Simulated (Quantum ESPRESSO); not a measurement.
# SnCl2 (invented, CdI2 type): band edges, effective masses and transport, part 4 of 5

Aim: where do the bands of SnCl2 (invented, CdI2 type) have their extrema, how heavy are electrons and holes, and what Seebeck coefficient follows?

Quantum ESPRESSO 7.5; DFT PBEsol, scalar-relativistic, plane waves, PseudoDojo norm-conserving pseudopotentials.

So far, gap on the ground-state mesh (eV): step 2 (a first look on a coarse mesh) 2.25; step 3 (relaxation) 2.06. The relaxed cell has a = 4.172, c = 6.155 Å (conventional setting).

## Step 5: Bands over the whole zone

A mesh of 18×18×10 points at fixed density shows where the extrema lie and feeds the interpolation.

nscf.in

```
&CONTROL
  verbosity = 'high'
  calculation = 'nscf'
  prefix      = 'x'
  outdir      = './tmp'
  pseudo_dir  = './pseudo'
/
&SYSTEM
  nbnd = 23
  ibrav       = 0
  nat         = 3
  ntyp        = 2
  ecutwfc     = 72.0
  occupations = 'fixed'
/
&ELECTRONS
  diago_full_acc = .true.
  diago_thr_init = 1.0d-9
  conv_thr         = 1.0d-12
  mixing_beta      = 0.7
  electron_maxstep = 100
/
ATOMIC_SPECIES
 Sn    118.7100  Sn.upf
 Cl     35.4500  Cl.upf
CELL_PARAMETERS angstrom
     4.172219338    0.000000000    0.000000000
    -2.086109669    3.613247937    0.000000000
     0.000000000    0.000000000    6.154835671
ATOMIC_POSITIONS crystal
 Sn     0.000000000   0.000000000   0.000000000
 Cl     0.333333333   0.666666667   0.245256746
 Cl     0.666666667   0.333333333   0.754743254
K_POINTS automatic
 18 18 10 0 0 0
```

Started as:

```bash
$ OMP_NUM_THREADS=1 mpirun -n 4 pw.x -nk 4 -in nscf.in > nscf.out
```

Output:

```text
[banner, memory and clock lines left out]
Program PWSCF v.7.5

     Atomic positions and unit cell read from directory:
     ./tmp/x.save/

     Message from routine setup:
     using ibrav=0 with symmetry is DISCOURAGED, use correct ibrav instead

     G-vector sticks info

     bravais-lattice index     =            0
     lattice parameter (alat)  =       7.8844  a.u.
     unit-cell volume          =     626.1494 (a.u.)^3
     number of atoms/cell      =            3
     number of atomic types    =            2
     number of electrons       =        28.00
     number of Kohn-Sham states=           23
     kinetic-energy cutoff     =      72.0000  Ry
     charge density cutoff     =     288.0000  Ry
     Exchange-correlation= PBESOL
                           (   1   4  10   8   0   0   0)

     celldm(1)=   7.884352  celldm(2)=   0.000000  celldm(3)=   0.000000
     celldm(4)=   0.000000  celldm(5)=   0.000000  celldm(6)=   0.000000

     crystal axes: (cart. coord. in units of alat)
               a(1) = (   1.000000   0.000000   0.000000 )
               a(2) = (  -0.500000   0.866025   0.000000 )
               a(3) = (   0.000000   0.000000   1.475195 )

     reciprocal axes: (cart. coord. in units 2 pi/alat)
               b(1) = (  1.000000  0.577350 -0.000000 )
               b(2) = (  0.000000  1.154701  0.000000 )
               b(3) = (  0.000000 -0.000000  0.677877 )

     PseudoPot. # 1 for Sn read from file:
     ./pseudo/Sn.upf
     Pseudo is Norm-conserving + core correction, Zval = 14.0
     Using radial grid of 1628 points,  6 beta functions with:
                l(1) =   0
                l(2) =   0
                l(3) =   1
                l(4) =   1
                l(5) =   2
                l(6) =   2

     PseudoPot. # 2 for Cl read from file:
     ./pseudo/Cl.upf
     Pseudo is Norm-conserving + core correction, Zval =  7.0
     Using radial grid of 1028 points,  6 beta functions with:
                l(1) =   0
                l(2) =   0
                l(3) =   1
                l(4) =   1
                l(5) =   2
                l(6) =   2

     atomic species   valence    mass     pseudopotential
     Sn               14.00   118.71000     Sn( 1.00)
     Cl                7.00    35.45000     Cl( 1.00)

     12 Sym. Ops., with inversion, found

   Cartesian axes

     site n.     atom                  positions (alat units)
         1        Sn     tau(   1) = (   0.0000000   0.0000000   0.0000000  )
         2        Cl     tau(   2) = (  -0.0000000   0.5773503   0.3618014  )
         3        Cl     tau(   3) = (   0.5000000   0.2886751   1.1133932  )

   Crystallographic axes

     site n.     atom                  positions (cryst. coord.)
         1        Sn     tau(   1) = (  0.0000000  0.0000000  0.0000000  )
         2        Cl     tau(   2) = (  0.3333333  0.6666667  0.2452567  )
         3        Cl     tau(   3) = (  0.6666667  0.3333333  0.7547433  )

     number of k points=   330
                       cart. coord. in units 2pi/alat
        k(    1) = (   0.0000000   0.0000000   0.0000000), wk =   0.0006173
        k(    2) = (   0.0000000   0.0000000   0.0677877), wk =   0.0012346
        k(    3) = (   0.0000000   0.0000000   0.1355753), wk =   0.0012346
        k(    4) = (   0.0000000   0.0000000   0.2033630), wk =   0.0012346
        k(    5) = (   0.0000000   0.0000000   0.2711507), wk =   0.0012346
        k(    6) = (   0.0000000   0.0000000  -0.3389383), wk =   0.0006173
        [...]

                       cryst. coord.
        k(    1) = (   0.0000000   0.0000000   0.0000000), wk =   0.0006173
        k(    2) = (   0.0000000   0.0000000   0.1000000), wk =   0.0012346
        k(    3) = (   0.0000000   0.0000000   0.2000000), wk =   0.0012346
        k(    4) = (   0.0000000   0.0000000   0.3000000), wk =   0.0012346
        k(    5) = (   0.0000000   0.0000000   0.4000000), wk =   0.0012346
        k(    6) = (   0.0000000   0.0000000  -0.5000000), wk =   0.0006173
        [...]

     Dense  grid:    51639 G-vectors     FFT dimensions: (  45,  45,  64)

     Dynamical RAM for                 wfc:       2.27 MB

     Dynamical RAM for     wfc (w. buffer):       2.27 MB

     Dynamical RAM for           str. fact:       1.58 MB

     Dynamical RAM for           local pot:       0.00 MB

     Dynamical RAM for          nlocal pot:       5.32 MB

     Dynamical RAM for                qrad:       2.73 MB

     Dynamical RAM for          rho,v,vnew:       5.33 MB

     Dynamical RAM for           G-vectors:       3.35 MB

     Dynamical RAM for          h,s,v(r/c):       0.10 MB

     Dynamical RAM for          <psi|beta>:       0.02 MB

     Dynamical RAM for                 psi:       4.53 MB

     Dynamical RAM for                hpsi:       4.53 MB

     Dynamical RAM for      wfcinit/wfcrot:       4.55 MB

     The potential is recalculated from file :
     ./tmp/x.save/charge-density

     Starting wfcs are   17 randomized atomic wfcs +    6 random wfcs

     Band Structure Calculation
     Davidson diagonalization with overlap

     Computing kpt #:     1  of    83 on this pool

     Computing kpt #:     2  of    83 on this pool

     Computing kpt #:     3  of    83 on this pool

     Computing kpt #:     4  of    83 on this pool

     Computing kpt #:     5  of    83 on this pool

     Computing kpt #:     6  of    83 on this pool

     Computing kpt #:     7  of    83 on this pool

     Computing kpt #:     8  of    83 on this pool

     Computing kpt #:     9  of    83 on this pool

     Computing kpt #:    10  of    83 on this pool

     Computing kpt #:    11  of    83 on this pool

     Computing kpt #:    12  of    83 on this pool

     Computing kpt #:    13  of    83 on this pool

     Computing kpt #:    14  of    83 on this pool

     Computing kpt #:    15  of    83 on this pool

     Computing kpt #:    16  of    83 on this pool

[...]
Computing kpt #:    76  of    83 on this pool

     Computing kpt #:    77  of    83 on this pool

     Computing kpt #:    78  of    83 on this pool

     Computing kpt #:    79  of    83 on this pool

     Computing kpt #:    80  of    83 on this pool

     Computing kpt #:    81  of    83 on this pool

     Computing kpt #:    82  of    83 on this pool

     Computing kpt #:    83  of    83 on this pool

     ethr =  1.00E-09,  avg # of iterations = 44.6

     End of band structure calculation

          k = 0.0000 0.0000 0.0000 (  6487 PWs)   bands (ev):

   -17.3884 -17.3749 -17.3749 -17.3674 -17.3674 -11.4903 -10.9272  -2.7555
     0.9209   0.9209   0.9578   0.9578   1.5052   1.9890   5.4863   7.2313
     7.2313  10.4910  12.1775  12.1775  12.2246  13.3449  13.7573

          k = 0.0000 0.0000 0.0678 (  6487 PWs)   bands (ev):

   -17.3884 -17.3749 -17.3749 -17.3674 -17.3674 -11.4830 -10.9363  -2.7424
     0.9072   0.9072   0.9729   0.9729   1.3756   2.1203   5.4687   7.2207
     7.2207  10.5428  12.1242  12.1242  12.2046  13.4265  13.8287

          k = 0.0000 0.0000 0.1356 (  6499 PWs)   bands (ev):

   -17.3884 -17.3749 -17.3749 -17.3674 -17.3674 -11.4626 -10.9613  -2.7075
     0.8869   0.8869   0.9969   0.9969   1.1554   2.3455   5.4213   7.1931
     7.1931  10.6961  11.9990  11.9990  12.1661  13.6123  14.0383

          k = 0.0000 0.0000 0.2034 (  6494 PWs)   bands (ev):

   -17.3883 -17.3749 -17.3749 -17.3674 -17.3674 -11.4342 -10.9954  -2.6630
     0.8705   0.8705   0.9588   1.0180   1.0180   2.5497   5.3594   7.1598
     7.1598  10.9445  11.8654  11.8654  12.1094  13.6890  13.8886

     [... levels at further points cut ...]
          k =-0.2778 0.5453-0.2712 (  6450 PWs)   bands (ev):

   -17.3934 -17.3866 -17.3765 -17.3628 -17.3575 -10.9425 -10.8910  -3.2636
    -0.6931  -0.5762  -0.0944   1.2065   1.2895   3.1754   7.1464   7.3585
     7.8031  11.1010  11.4966  11.8688  12.8857  13.4867  13.7955

     highest occupied, lowest unoccupied level (ev):     3.2281    5.2852

     XML data file, pseudopotentials, collected wavefunctions
```

It took 2.6 min on 4 MPI ranks of Arm Neoverse V1, shared host; peak memory 0.09 GiB.

This step gave:

```
gap on the band mesh : 2.057 eV
```

## Step 6: Bands along a path

The levels are followed along a path through the zone.

A path through the symmetry points, for the eye.

bands.in, as its differences from nscf.in of step 5:

```diff
@@ -2,3 +2,3 @@
   verbosity = 'high'
-  calculation = 'nscf'
+  calculation = 'bands'
   prefix      = 'x'
@@ -33,3 +33,12 @@
  Cl     0.666666667   0.333333333   0.754743254
-K_POINTS automatic
- 18 18 10 0 0 0
+K_POINTS crystal
+ 75
+   0.000000000  0.000000000  0.000000000 1
+   0.062500000  0.000000000  0.000000000 1
+   0.125000000  0.000000000  0.000000000 1
+   0.187500000  0.000000000  0.000000000 1
+   0.250000000  0.000000000  0.000000000 1
+   0.312500000  0.000000000  0.000000000 1
+   0.375000000  0.000000000  0.000000000 1
+   0.437500000  0.000000000  0.000000000 1
+      [... 67 more points cut here ...]
```

Started as:

```bash
$ OMP_NUM_THREADS=1 mpirun -n 4 pw.x -nk 4 -in bands.in > bands.out
```

Output:

```text
[banner, memory and clock lines left out]
Program PWSCF v.7.5

     Atomic positions and unit cell read from directory:
     ./tmp/x.save/

     Message from routine setup:
     using ibrav=0 with symmetry is DISCOURAGED, use correct ibrav instead

     G-vector sticks info

     bravais-lattice index     =            0
     lattice parameter (alat)  =       7.8844  a.u.
     unit-cell volume          =     626.1494 (a.u.)^3
     number of atoms/cell      =            3
     number of atomic types    =            2
     number of electrons       =        28.00
     number of Kohn-Sham states=           23
     kinetic-energy cutoff     =      72.0000  Ry
     charge density cutoff     =     288.0000  Ry
     Exchange-correlation= PBESOL
                           (   1   4  10   8   0   0   0)

     celldm(1)=   7.884352  celldm(2)=   0.000000  celldm(3)=   0.000000
     celldm(4)=   0.000000  celldm(5)=   0.000000  celldm(6)=   0.000000

     crystal axes: (cart. coord. in units of alat)
               a(1) = (   1.000000   0.000000   0.000000 )
               a(2) = (  -0.500000   0.866025   0.000000 )
               a(3) = (   0.000000   0.000000   1.475195 )

     reciprocal axes: (cart. coord. in units 2 pi/alat)
               b(1) = (  1.000000  0.577350 -0.000000 )
               b(2) = (  0.000000  1.154701  0.000000 )
               b(3) = (  0.000000 -0.000000  0.677877 )

     PseudoPot. # 1 for Sn read from file:
     ./pseudo/Sn.upf
     Pseudo is Norm-conserving + core correction, Zval = 14.0
     Using radial grid of 1628 points,  6 beta functions with:
                l(1) =   0
                l(2) =   0
                l(3) =   1
                l(4) =   1
                l(5) =   2
                l(6) =   2

     PseudoPot. # 2 for Cl read from file:
     ./pseudo/Cl.upf
     Pseudo is Norm-conserving + core correction, Zval =  7.0
     Using radial grid of 1028 points,  6 beta functions with:
                l(1) =   0
                l(2) =   0
                l(3) =   1
                l(4) =   1
                l(5) =   2
                l(6) =   2

     atomic species   valence    mass     pseudopotential
     Sn               14.00   118.71000     Sn( 1.00)
     Cl                7.00    35.45000     Cl( 1.00)

     12 Sym. Ops., with inversion, found

   Cartesian axes

     site n.     atom                  positions (alat units)
         1        Sn     tau(   1) = (   0.0000000   0.0000000   0.0000000  )
         2        Cl     tau(   2) = (  -0.0000000   0.5773503   0.3618014  )
         3        Cl     tau(   3) = (   0.5000000   0.2886751   1.1133932  )

   Crystallographic axes

     site n.     atom                  positions (cryst. coord.)
         1        Sn     tau(   1) = (  0.0000000  0.0000000  0.0000000  )
         2        Cl     tau(   2) = (  0.3333333  0.6666667  0.2452567  )
         3        Cl     tau(   3) = (  0.6666667  0.3333333  0.7547433  )

     number of k points=    75
                       cart. coord. in units 2pi/alat
        k(    1) = (   0.0000000   0.0000000   0.0000000), wk =   0.0266667
        k(    2) = (   0.0625000   0.0360844   0.0000000), wk =   0.0266667
        k(    3) = (   0.1250000   0.0721688   0.0000000), wk =   0.0266667
        k(    4) = (   0.1875000   0.1082532   0.0000000), wk =   0.0266667
        k(    5) = (   0.2500000   0.1443376   0.0000000), wk =   0.0266667
        k(    6) = (   0.3125000   0.1804220   0.0000000), wk =   0.0266667
        [...]

                       cryst. coord.
        k(    1) = (   0.0000000   0.0000000   0.0000000), wk =   0.0266667
        k(    2) = (   0.0625000   0.0000000   0.0000000), wk =   0.0266667
        k(    3) = (   0.1250000   0.0000000   0.0000000), wk =   0.0266667
        k(    4) = (   0.1875000  -0.0000000   0.0000000), wk =   0.0266667
        k(    5) = (   0.2500000   0.0000000   0.0000000), wk =   0.0266667
        k(    6) = (   0.3125000   0.0000000   0.0000000), wk =   0.0266667
        [...]

     Dense  grid:    51639 G-vectors     FFT dimensions: (  45,  45,  64)

     Dynamical RAM for                 wfc:       2.27 MB

     Dynamical RAM for     wfc (w. buffer):       2.27 MB

     Dynamical RAM for           str. fact:       1.58 MB

     Dynamical RAM for           local pot:       0.00 MB

     Dynamical RAM for          nlocal pot:       5.32 MB

     Dynamical RAM for                qrad:       2.73 MB

     Dynamical RAM for          rho,v,vnew:       5.33 MB

     Dynamical RAM for           G-vectors:       3.35 MB

     Dynamical RAM for          h,s,v(r/c):       0.10 MB

     Dynamical RAM for          <psi|beta>:       0.02 MB

     Dynamical RAM for                 psi:       4.53 MB

     Dynamical RAM for                hpsi:       4.53 MB

     Dynamical RAM for      wfcinit/wfcrot:       4.55 MB

     The potential is recalculated from file :
     ./tmp/x.save/charge-density

     Starting wfcs are   17 randomized atomic wfcs +    6 random wfcs

     Band Structure Calculation
     Davidson diagonalization with overlap

     Computing kpt #:     1  of    19 on this pool

     Computing kpt #:     2  of    19 on this pool

     Computing kpt #:     3  of    19 on this pool

     Computing kpt #:     4  of    19 on this pool

     Computing kpt #:     5  of    19 on this pool

     Computing kpt #:     6  of    19 on this pool

     Computing kpt #:     7  of    19 on this pool

     Computing kpt #:     8  of    19 on this pool
     c_bands:  1 eigenvalues not converged

     Computing kpt #:     9  of    19 on this pool

     Computing kpt #:    10  of    19 on this pool

     Computing kpt #:    11  of    19 on this pool

     Computing kpt #:    12  of    19 on this pool

     Computing kpt #:    13  of    19 on this pool

     Computing kpt #:    14  of    19 on this pool

     Computing kpt #:    15  of    19 on this pool

     Computing kpt #:    16  of    19 on this pool

     Computing kpt #:    17  of    19 on this pool

     Computing kpt #:    18  of    19 on this pool

     Computing kpt #:    19  of    19 on this pool

     ethr =  1.00E-09,  avg # of iterations = 46.8

     End of band structure calculation

          k = 0.0000 0.0000 0.0000 (  6487 PWs)   bands (ev):

   -17.3884 -17.3749 -17.3749 -17.3674 -17.3674 -11.4903 -10.9272  -2.7555
     0.9209   0.9209   0.9578   0.9578   1.5052   1.9890   5.4863   7.2313
     7.2313  10.4910  12.1775  12.1775  12.2246  13.3449  13.7573

          k = 0.0625 0.0361 0.0000 (  6481 PWs)   bands (ev):

   -17.3880 -17.3759 -17.3748 -17.3675 -17.3668 -11.4773 -10.9215  -2.7645
     0.7014   0.8060   0.9474   1.0426   1.4990   2.1497   5.5887   7.1236
     7.2644  10.6091  11.8269  12.2205  12.2395  13.2274  13.6967

          k = 0.1250 0.0722 0.0000 (  6457 PWs)   bands (ev):

   -17.3869 -17.3789 -17.3748 -17.3678 -17.3651 -11.4392 -10.9058  -2.7947
     0.3575   0.6536   0.7985   1.1106   1.4772   2.4552   5.8500   6.9083
     7.3536  10.8200  11.2449  12.2127  12.3444  13.1771  13.6556

          k = 0.1875 0.1083 0.0000 (  6469 PWs)   bands (ev):

   -17.3862 -17.3825 -17.3750 -17.3680 -17.3622 -11.3796 -10.8838  -2.8530
     0.0267   0.4925   0.5969   1.1490   1.4356   2.7203   6.1113   6.8284
     7.4730  10.6262  11.0209  12.0841  12.5437  13.5173  13.7737

     [... levels at further points cut ...]
          k = 0.3333 0.5774 0.0000 (  6480 PWs)   bands (ev):

   -17.3900 -17.3900 -17.3763 -17.3603 -17.3603 -10.9143 -10.9143  -3.3114
    -0.3914  -0.3914   0.0445   0.8633   0.8633   2.9760   7.6332   7.6332
     7.8851  10.3169  11.1599  11.1599  13.6992  13.6992  16.3201

     XML data file, pseudopotentials, collected wavefunctions
```

Run time: 39 s. Hardware: 4 MPI ranks; peak memory 0.09 GiB; 2.6 min of CPU time.

Electronic bands along the path, in eV, zero at the Fermi or highest occupied level of the dense run; v1 is the highest filled band, c1 the lowest empty one:

```csv
point,v4,v3,v2,v1,c1,c2,c3,c4
Γ,-2.27,-2.27,-1.72,-1.24,2.26,4.00,4.00,7.26
M,-3.00,-2.16,-2.08,-0.45,3.04,4.56,4.92,6.14
K,-3.18,-2.37,-2.37,-0.25,4.41,4.41,4.66,7.09
Γ,-2.27,-2.27,-1.72,-1.24,2.26,4.00,4.00,7.26
A,-2.37,-2.19,-2.19,-0.49,2.06,3.90,3.90,8.41
L,-2.61,-2.25,-2.11,-0.55,3.14,4.67,4.75,6.78
H,-3.41,-1.93,-1.93,0.00,4.01,4.01,4.54,8.37
A,-2.37,-2.19,-2.19,-0.49,2.06,3.90,3.90,8.41
jump to L,-2.61,-2.25,-2.11,-0.55,3.14,4.67,4.75,6.78
M,-3.00,-2.16,-2.08,-0.45,3.04,4.56,4.92,6.14
jump to H,-3.41,-1.93,-1.93,0.00,4.01,4.01,4.54,8.37
K,-3.18,-2.37,-2.37,-0.25,4.41,4.41,4.66,7.09
```

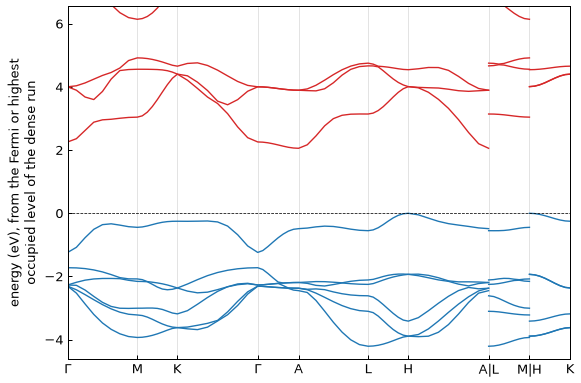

Electronic bands along the path; lines of filled and empty bands in two colours.

On this path the gap is indirect, 2.06 eV, with the valence top at H and the conduction bottom at A. The least direct gap is 2.54 eV.

(Part 4 of 5 ends here.)

[Launcher and loader lines and one remark on files are left out of these logs.]

[Logs are printed without paths, hosts, clocks, repeated set-up lines and the standing remarks that a program may print on its own settings, such as how far it seeks lower states.]

[Hosts, paths, dates, database ids (printed as entryN), source tags and the programs' standing remarks are cut or masked in the printed files.]
